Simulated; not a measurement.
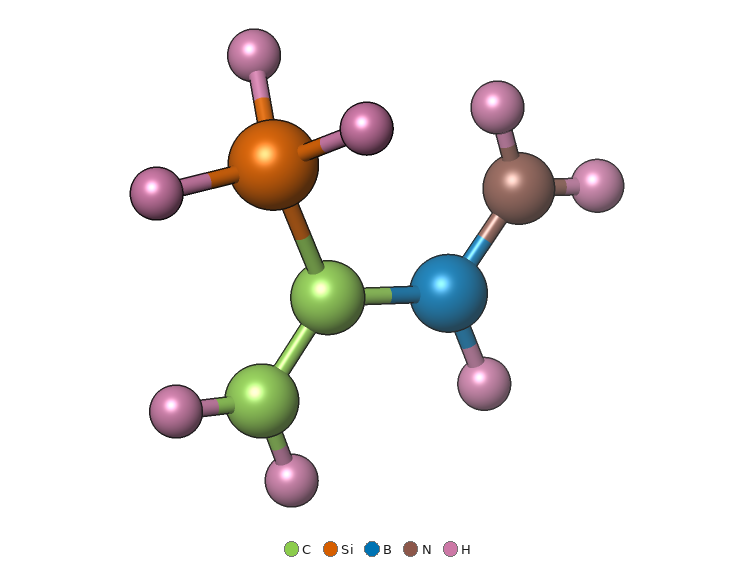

The geometry was computed by an optimisation with PBE-D4/def2-SVP. No frequency run is at hand to confirm it as a minimum. Method: RKS PBE-D4/def2-SVP.

Predict the main results.

The species is C₂H₈BNSi (`C=C([SiH3])BN`).
- dipole moment: 1.42 D
- dispersion correction: −26.7 kJ/mol

Timing: the run behind this (13 atoms in its input) took 16 s (wall time) on 4 threads of Arm Neoverse V1. The host was shared, so the time is rough. The program was a development build.
